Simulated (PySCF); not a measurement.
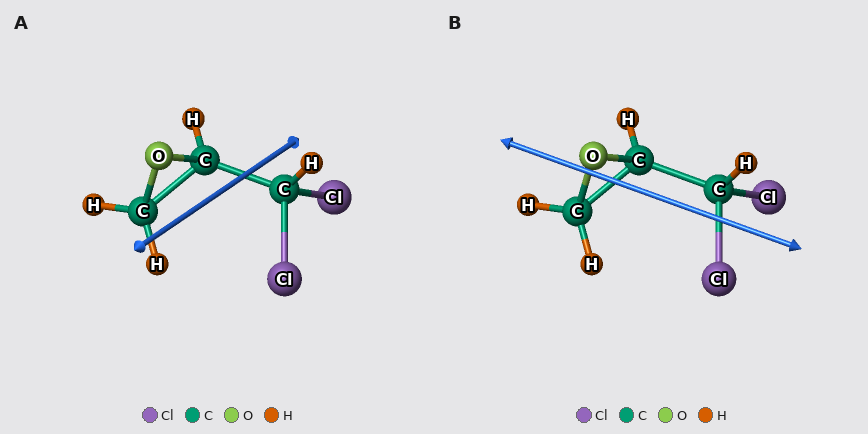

The double arrows show the directions of two transition dipoles from the ground state (lengths mean nothing). Geometry: a frame of a GFN2-xTB molecular-dynamics simulation, not a minimum. Method: TDDFT PBE0/def2-SVPD, vertical, gas phase, core orbitals frozen in the response (PySCF 2.14.0).

### One belongs to singlet state 2 and one to singlet state 4. Which is which?

A: state 2, 6.70 eV (185 nm), oscillator strength 0.018, mainly HOMO−1 → LUMO (weight 0.93).
B: state 4, 7.28 eV (170 nm), oscillator strength 0.034, mainly HOMO−2 → LUMO (weight 0.77).

Time and hardware: the TDDFT PBE0/def2-SVPD run behind this (10 atoms in its input) took 10 s of wall time on one thread of Intel Xeon 6975P-C, with a peak memory of 0.71 GiB. The host was shared, so the time is rough.
